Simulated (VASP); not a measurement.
# InP (F-43m): a series in biaxial strain in the (001) plane

Strain engineering needs slopes: what does biaxial strain in the (001) plane do to the lattice and the band edges of InP?

Method: LDA; plane waves and PAW (In_d, P), in the first sound run; inputs show where later runs differ, in VASP 6.6.1.

## (1) The starting structure

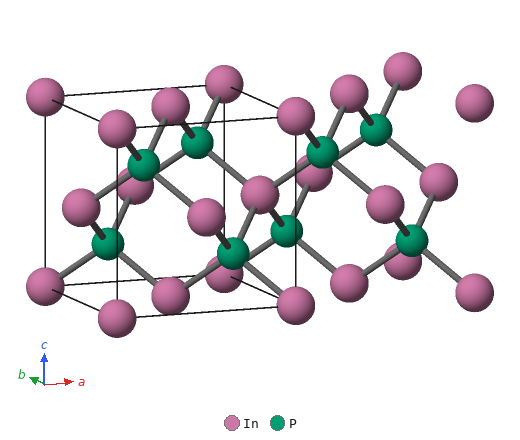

The cell as given, slightly off an axis (indium pink, phosphorus teal). 2×1×1 cells are drawn. This picture shows the conventional cell, with its axes. Bonds to atoms that aren't drawn are left out. Some periodic images of atoms are drawn too.

## (2) Relax the crystal, LDA

The series starts from the cell that this level prefers, so that zero strain is near zero stress.

This step took 2 runs in a row; the last is shown.

Level: LDA; plane waves and PAW (In_d, P).

INCAR

```
SYSTEM = InP
PREC = Accurate
ENCUT = 450
EDIFF = 1E-07
NELM = 120
ISMEAR = 0
SIGMA = 0.02
LREAL = .FALSE.
ALGO = Normal
GGA = CA
NBANDS = 15
LORBIT = 11
LWAVE = .FALSE.
LCHARG = .FALSE.
KPAR = 8
IBRION = 2
NSW = 40
ISIF = 3
EDIFFG = -0.005
POTIM = 0.4
```

POSCAR

```
InP
1.0
    0.0000000000      2.9143010113      2.9143010113
    2.9143010113      0.0000000000      2.9143010113
    2.9143010113      2.9143010113      0.0000000000
In P
1 1
Direct
    0.0000000000      0.0000000000      0.0000000000
    0.2500000000      0.2500000000      0.2500000000
```

KPOINTS

```
Automatic mesh
0
Gamma
9 9 9
0 0 0
```

PAW data sets: In_d and P (LDA family, release 64).

Launch:

```
mpirun -np 8 vasp_std
```

What it wrote:

```text
[banner, memory and clock lines left out]
running    8 mpi-ranks, on    1 nodes
[...]
|                                                                             |
|           W    W    AA    RRRRR   N    N  II  N    N   GGGG   !!!           |
|           W    W   A  A   R    R  NN   N  II  NN   N  G    G  !!!           |
|           W    W  A    A  R    R  N N  N  II  N N  N  G       !!!           |
|           W WW W  AAAAAA  RRRRR   N  N N  II  N  N N  G  GGG   !            |
|           WW  WW  A    A  R   R   N   NN  II  N   NN  G    G                |
|           W    W  A    A  R    R  N    N  II  N    N   GGGG   !!!           |
|                                                                             |
|     For optimal performance we recommend to set                             |
|       NCORE = 2 up to number-of-cores-per-socket                            |
|     NCORE specifies how many cores store one orbital (NPAR=cpu/NCORE).      |
|     This setting can greatly improve the performance of VASP for DFT.       |
[...]
|     Unfortunately you need to use the default for GW and RPA                |
|     calculations (for HF NCORE is supported but not extensively tested      |
|     yet).                                                                   |
|                                                                             |

 LDA part: xc-table for (Slater(with rela. corr.)+CA(PZ))
 , standard interpolation
 POSCAR, INCAR and KPOINTS ok, starting setup
[...]
entering main loop
       N       E                     dE             d eps       ncg     rms          rms(c)
DAV:   1     0.105700725754E+03    0.10570E+03   -0.77610E+03  1050   0.123E+03
DAV:   2    -0.282393448547E+01   -0.10852E+03   -0.10462E+03  1134   0.290E+02
DAV:   3    -0.992338051440E+01   -0.70994E+01   -0.70669E+01  1421   0.768E+01
DAV:   4    -0.101084349037E+02   -0.18505E+00   -0.18500E+00  1282   0.134E+01
[...]
DAV:  11    -0.967374161033E+01   -0.35847E-05   -0.30430E-05  1617   0.873E-02    0.675E-02
DAV:  12    -0.967373927749E+01    0.23328E-05   -0.51617E-06  1337   0.205E-02    0.122E-02
DAV:  13    -0.967373925529E+01    0.22206E-07   -0.42624E-07  1302   0.357E-03
   1 F= -.96737393E+01 E0= -.96737393E+01  d E =-.967374E+01
[...]
reached required accuracy - stopping structural energy minimisation
```

The job ended after 2.6 s (8 MPI ranks of Intel Xeon 6975P-C (Granite Rapids), shared host; peak memory 1.2 GiB; 16 s of CPU time).

Lines that name or quote the potential files are left out of all logs, and their timing lines are given in words.

OUTCAR, selected parts (step 2):

```text
  Total       -0.0042518     -0.0042518     -0.0042518      0.0000000     -0.0000000      0.0000000
  in kB       -0.1376116     -0.1376116     -0.1376116      0.0000000     -0.0000000      0.0000000
  external PRESSURE =      -0.1376116 kB  Pullay stress =       0.0000000 kB

 POSITION                                       TOTAL-FORCE (eV/Angst)
 -----------------------------------------------------------------------------------
      0.00000      0.00000      0.00000         0.000000      0.000000      0.000000
      1.45715      1.45715      1.45715        -0.000000     -0.000000     -0.000000
 -----------------------------------------------------------------------------------
    total drift:                               -0.000000     -0.000000     -0.000000

  FREE ENERGIE OF THE ION-ELECTRON SYSTEM (eV)
  ---------------------------------------------------
  free  energy   TOTEN  =        -9.6737392553 eV

  energy  without entropy=       -9.6737392553  energy(sigma->0) =       -9.67373926

 reached required accuracy - stopping structural energy minimisation

[... 3 further parts left out ...]
[key lines of the parts left out:]
E-fermi :   5.2894
```

Read from the output:

```
energy(sigma→0) of the program : -9.6737 eV
stress, compression positive   : xx, yy, zz -0.01, -0.01, -0.01 GPa
volume                         : 49.503 Å³
ionic steps                    : 1
```

## (3) Strain along the normal, LDA

One member in full: the plane is strained by -1 %, and the strain along the normal is moved by secant steps until the normal stress is under 0.012 GPa or five steps are spent; the atoms relax at each step.

This step took 3 runs, each at a new trial strain with the atoms of the one before; the last is shown.

Level: LDA; plane waves and PAW (In_d, P); cell typed or built by script.

INCAR, as its differences from that of step 2:

```diff
@@ -14,7 +14,7 @@
 LCHARG = .FALSE.
-KPAR = 8
-IBRION = 2
-NSW = 40
-ISIF = 3
-EDIFFG = -0.005
-POTIM = 0.4
+KPAR = 2
+IBRION = 1
+NSW = 25
+ISIF = 2
+EDIFFG = -0.004
+POTIM = 0.3
```

POSCAR

```
InP
1.0
    0.0000000000      2.8851580010      2.9464206530
    2.8851580010      0.0000000000      2.9464206530
    2.8851580010      2.8851580010      0.0000000000
In P
1 1
Direct
    0.0000000000      0.0000000000      0.0000000000
    0.2500000000      0.2500000000      0.2500000000
```

KPOINTS is that of step 2.

Launch:

```
mpirun -np 2 vasp_std
```

What it wrote:

```text
[banner, memory and clock lines left out]
running    2 mpi-ranks, on    1 nodes
[...]
LDA part: xc-table for (Slater(with rela. corr.)+CA(PZ))
 , standard interpolation
 POSCAR, INCAR and KPOINTS ok, starting setup
[...]
entering main loop
       N       E                     dE             d eps       ncg     rms          rms(c)
DAV:   1     0.107945530810E+03    0.10795E+03   -0.77749E+03  2264   0.123E+03
DAV:   2    -0.265428681178E+01   -0.11060E+03   -0.10574E+03  2439   0.297E+02
DAV:   3    -0.991778349207E+01   -0.72635E+01   -0.72257E+01  2922   0.787E+01
DAV:   4    -0.101096749357E+02   -0.19189E+00   -0.19182E+00  2805   0.139E+01
[...]
DAV:  11    -0.967072968025E+01   -0.31656E-05   -0.31570E-05  3543   0.901E-02    0.707E-02
DAV:  12    -0.967072734915E+01    0.23311E-05   -0.52672E-06  2887   0.205E-02    0.127E-02
DAV:  13    -0.967072732486E+01    0.24288E-07   -0.43143E-07  2831   0.363E-03
   1 F= -.96707273E+01 E0= -.96707273E+01  d E =-.967073E+01
 BRION: g(F)=  0.203E-45 g(S)=  0.000E+00
 reached required accuracy - stopping structural energy minimisation
```

Run time: 11 s. Hardware: 2 MPI ranks; peak memory 0.32 GiB.

Parts of OUTCAR (step 3):

```text
  Total        0.2931171      0.2931171     -0.0000769      0.0000000      0.0000000      0.0000000
  in kB        9.5738750      9.5738750     -0.0025120      0.0000000      0.0000000      0.0000000
  external PRESSURE =       6.3817460 kB  Pullay stress =       0.0000000 kB

 POSITION                                       TOTAL-FORCE (eV/Angst)
 -----------------------------------------------------------------------------------
      0.00000      0.00000      0.00000         0.000000      0.000000     -0.000000
      1.44258      1.44258      1.47321         0.000000     -0.000000      0.000000
 -----------------------------------------------------------------------------------
    total drift:                                0.000003      0.000003      0.000009

  FREE ENERGIE OF THE ION-ELECTRON SYSTEM (eV)
  ---------------------------------------------------
  free  energy   TOTEN  =        -9.6707273249 eV

  energy  without entropy=       -9.6707273249  energy(sigma->0) =       -9.67072732

[... 1 part as in an earlier step ...]

[... 3 further parts left out ...]
[key lines of the parts left out:]
E-fermi :   5.4901
```

This run gave:

| Property | Result |
| --- | --- |
| energy(sigma→0) of the program | -9.6707 eV |
| stress, compression positive | xx, yy, zz 0.96, 0.96, 0.00 GPa |
| ionic steps | 1 |

## (4) Band edges, TB-mBJ with spin-orbit coupling

Short lines in KPOINTS_OPT sample the zone centre along and across the axis, for masses, and the other valleys.

Level: TB-mBJ, spin-orbit coupling; plane waves and PAW (In_d, P); cell typed or built by script.

INCAR

```
SYSTEM = InP
PREC = Accurate
ENCUT = 450
EDIFF = 1E-06
NELM = 150
ISMEAR = 0
SIGMA = 0.02
LREAL = .FALSE.
ALGO = Normal
METAGGA = MBJ
LASPH = .TRUE.
LNONCOLLINEAR = .TRUE.
MAGMOM = 0 0 0 0 0 0
NBANDS = 28
GGA_COMPAT = .FALSE.
LSORBIT = .TRUE.
LWAVE = .FALSE.
LCHARG = .FALSE.
KPAR = 2
```

POSCAR is that of step 3.

KPOINTS

```
Automatic mesh
0
Gamma
7 7 7
0 0 0
```

KPOINTS_OPT

```
Line mode
6
Line-mode
Reciprocal
  0.00000000   0.00000000   0.00000000
  0.02344687   0.02344687   0.00000000

  0.00000000   0.00000000   0.00000000
  0.00000000  -0.02295936  -0.02295936

  0.31000000   0.31000000   0.00000000
  0.50000000   0.50000000   0.00000000

  0.00000000   0.31000000   0.31000000
  0.00000000   0.50000000   0.50000000

  0.45000000   0.45000000   0.45000000
  0.50000000   0.50000000   0.50000000

  0.45000000   0.00000000   0.00000000
  0.50000000   0.00000000   0.00000000

  0.42500000   0.42500000   0.00000000
  0.42500000   0.44795936   0.02295936

  0.50000000   0.50000000   0.50000000
  0.48376528   0.51623472   0.50000000
```

Launch:

```
mpirun -np 2 vasp_ncl
```

What it wrote:

```text
[banner, memory and clock lines left out]
running    2 mpi-ranks, on    1 nodes
[...]
|                                                                             |
|               ----> ADVICE to this user running VASP <----                  |
|                                                                             |
|     You enforced a specific xc type in the INCAR file but a different       |
|     [... a line on the potential file left out ...]
|     I HOPE YOU KNOW WHAT YOU ARE DOING!                                     |
|                                                                             |

 LDA part: xc-table for (None), standard interpolation
 POSCAR, INCAR and KPOINTS ok, starting setup
[...]
entering main loop
       N       E                     dE             d eps       ncg     rms          rms(c)
DAV:   1     0.738139478716E+02    0.73814E+02   -0.73689E+03  3248   0.133E+03
DAV:   2    -0.675483715925E+02   -0.14136E+03   -0.13575E+03  3280   0.347E+02
DAV:   3    -0.821374963074E+02   -0.14589E+02   -0.14342E+02  3992   0.127E+02
DAV:   4    -0.827477526195E+02   -0.61026E+00   -0.60877E+00  4056   0.258E+01
[...]
DAV:  46    -0.809292205913E+02   -0.38282E-05   -0.20389E-09  1696   0.560E-04    0.356E-04
DAV:  47    -0.809292174047E+02    0.31866E-05   -0.57953E-10  1680   0.272E-04    0.302E-04
DAV:  48    -0.809292183531E+02   -0.94840E-06   -0.26670E-10  1672   0.166E-04
   1 F= -.80929218E+02 E0= -.80929218E+02  d E =-.177871E-19  mag=    -0.0000     0.0000     0.0000
 Start KPOINTS_OPT (optional k-point list driver)
k-point batch [1-48\48]
       N       E                     dE             ncg
DAV:   1     0.373766159690E+04   -0.13367E+05     2696
DAV:   2    -0.296429729676E+04   -0.67020E+04     2740
DAV:   3    -0.374345349543E+04   -0.77916E+03     3300
DAV:   4    -0.377630009544E+04   -0.32847E+02     3352
[...]
DAV:   8    -0.377874942098E+04   -0.30224E-04     3816
DAV:   9    -0.377874942257E+04   -0.15905E-05     2436
DAV:  10    -0.377874942281E+04   -0.24775E-06     2228
```

Run time: 4 min. Hardware: 2 MPI ranks; peak memory 0.78 GiB; 7.8 min of CPU time.

From OUTCAR (step 4):

```text
  LATTYP: Found a body centered tetragonal cell.
 ALAT       =     4.0802295746
 C/A-ratio  =     1.4442425845

 Subroutine GETGRP returns: Found  8 space group operations
 (whereof  8 operations were pure point group operations)

The static configuration has the point symmetry D_2d.

 Found     58 irreducible k-points:

   k-points           NKPTS =     58   k-points in BZ     NKDIM =     58   number of bands    NBANDS=     28

   dimension x,y,z NGX =    30 NGY =   30 NGZ =   28
   dimension x,y,z NGXF=    60 NGYF=   60 NGZF=   56

   ENCUT  =  450.0 eV  33.07 Ry    5.75 a.u.   7.13  7.13  7.06*2*pi/ulx,y,z

   NELECT =      18.0000    total number of electrons

 E-fermi :   5.6110

 k-point     1 :       0.0000    0.0000    0.0000
  band No.  band energies     occupation
    ...
     14       5.3389      1.00000
     15       5.4546      1.00000
     16       5.4546      1.00000
     17       5.4924      1.00000
     18       5.4924      1.00000
     19       7.2306      0.00000
     20       7.2306      0.00000
     21       9.8742      0.00000
     22       9.8742      0.00000
     23      10.3061      0.00000
    ...

 k-point     2 :       0.1429    0.0000    0.0000
  band No.  band energies     occupation
    ...
     14       3.8719      1.00000
     15       5.1528      1.00000
     16       5.1564      1.00000
     17       5.2606      1.00000
     18       5.2705      1.00000
     19       8.0505      0.00000
     20       8.0509      0.00000
     21      10.1938      0.00000
     22      10.2714      0.00000
     23      10.5017      0.00000
    ...

  Total      -69.5528493    -69.5528493    -70.0058825      0.0000000      0.0000000      0.0000000
  in kB    -2271.7553487  -2271.7553487  -2286.5524520      0.0000000      0.0000000      0.0000000
  external PRESSURE =   -2276.6877165 kB  Pullay stress =       0.0000000 kB

 POSITION                                       TOTAL-FORCE (eV/Angst)
 -----------------------------------------------------------------------------------
      0.00000      0.00000      0.00000        -0.000000     -0.000000      0.000000
      1.44258      1.44258      1.47321         0.000000      0.000000     -0.000000
 -----------------------------------------------------------------------------------
    total drift:                                0.000396      0.000396      0.000089

  FREE ENERGIE OF THE ION-ELECTRON SYSTEM (eV)
  ---------------------------------------------------
  free  energy   TOTEN  =       -80.9292183531 eV

  energy  without entropy=      -80.9292183531  energy(sigma->0) =      -80.92921835

 Spin-Orbit-Coupling matrix elements
 Ion:    1  E_soc:     -0.0685625
 Ion:    2  E_soc:     -0.0011159

[... 1 part as in an earlier step ...]

[... 7 further parts left out ...]
```

## (5) Band edges, r2SCAN with spin-orbit coupling

Short lines in KPOINTS_OPT sample the zone centre along and across the axis, for masses, and the other valleys.

Level: r2SCAN, spin-orbit coupling; plane waves and PAW (In_d, P); cell typed or built by script.

INCAR, as its differences from that of step 4:

```diff
@@ -4,3 +4,3 @@
 EDIFF = 1E-06
-NELM = 150
+NELM = 100
 ISMEAR = 0
@@ -9,3 +9,3 @@
 ALGO = Normal
-METAGGA = MBJ
+METAGGA = R2SCAN
 LASPH = .TRUE.
```

POSCAR is that of step 4.

KPOINTS is that of step 4.

KPOINTS_OPT is that of step 4.

Launch:

```
mpirun -np 2 vasp_ncl
```

What it wrote:

```text
[banner, memory and clock lines left out]
running    2 mpi-ranks, on    1 nodes
[...]
[... a notice as in an earlier step ...]

 LDA part: xc-table for (None), standard interpolation
 POSCAR, INCAR and KPOINTS ok, starting setup
[...]
entering main loop
       N       E                     dE             d eps       ncg     rms          rms(c)
DAV:   1    -0.259693103483E+03   -0.25969E+03   -0.76619E+03  3248   0.137E+03
DAV:   2    -0.406170824980E+03   -0.14648E+03   -0.14076E+03  3276   0.363E+02
DAV:   3    -0.422022491452E+03   -0.15852E+02   -0.15584E+02  3976   0.134E+02
DAV:   4    -0.422709538190E+03   -0.68705E+00   -0.68516E+00  4024   0.280E+01
[...]
DAV:  12    -0.419193914472E+03   -0.68248E-05   -0.25366E-06  3388   0.165E-02    0.159E-01
DAV:  13    -0.419193913397E+03    0.10753E-05   -0.81532E-05  4092   0.166E-01    0.165E-01
DAV:  14    -0.419193913158E+03    0.23922E-06   -0.32651E-06  3492   0.190E-02
   1 F= -.41919391E+03 E0= -.41919391E+03  d E =-.229666E-28  mag=    -0.0000     0.0000    -0.0000
 Start KPOINTS_OPT (optional k-point list driver)
k-point batch [1-48\48]
       N       E                     dE             ncg
DAV:   1     0.368304047596E+04   -0.13422E+05     2692
DAV:   2    -0.323335680167E+04   -0.69164E+04     2724
DAV:   3    -0.401959724098E+04   -0.78624E+03     3280
DAV:   4    -0.405332200642E+04   -0.33725E+02     3332
DAV:   5    -0.405513347591E+04   -0.18115E+01     4444
DAV:   6    -0.405515799436E+04   -0.24518E-01     3656
DAV:   7    -0.405515919120E+04   -0.11968E-02     4436
DAV:   8    -0.405515921349E+04   -0.22290E-04     3368
DAV:   9    -0.405515921424E+04   -0.74391E-06     2288
```

Run time: 5 min. Hardware: 2 MPI ranks; peak memory 0.74 GiB.

OUTCAR, selected parts (step 5):

```text
  Total        1.1617806      1.1617806      0.8668329      0.0000000      0.0000000     -0.0000000
  in kB       37.9464162     37.9464162     28.3127474      0.0000000      0.0000000     -0.0000000
  external PRESSURE =      34.7351933 kB  Pullay stress =       0.0000000 kB

 POSITION                                       TOTAL-FORCE (eV/Angst)
 -----------------------------------------------------------------------------------
      0.00000      0.00000      0.00000         0.000000      0.000000      0.000000
      1.44258      1.44258      1.47321        -0.000000     -0.000000     -0.000000
 -----------------------------------------------------------------------------------
    total drift:                                0.000014      0.000014      0.000073

  FREE ENERGIE OF THE ION-ELECTRON SYSTEM (eV)
  ---------------------------------------------------
  free  energy   TOTEN  =      -419.1939131578 eV

  energy  without entropy=     -419.1939131578  energy(sigma->0) =     -419.19391316

[... 2 parts as in an earlier step ...]

[... 1 further part left out ...]
[key lines of the parts left out:]
E-fermi :   5.5652
```

Numbers from this step:

| Item | Value |
| --- | --- |
| energy(sigma→0) of the program | -419.1939 eV |
| stress, compression positive | xx, yy, zz 3.79, 3.79, 2.83 GPa |

The run ends at a pressure of 3.47 GPa.

(Part 1 of 2 ends here.)

[Lines on the potential files, build, host, timing and source positions are cut from VASP's logs without a mark.]

[Logs are printed without paths, hosts, clocks, repeated set-up lines and the standing remarks that a program may print on its own settings, such as how far it seeks lower states.]

[Hosts, paths, dates, database ids (printed as entryN), source tags and the programs' standing remarks are cut or masked in the printed files.]

[In band tables of VASP the shares of atoms and orbitals are scaled to a sum of 1 inside the atoms' spheres.]
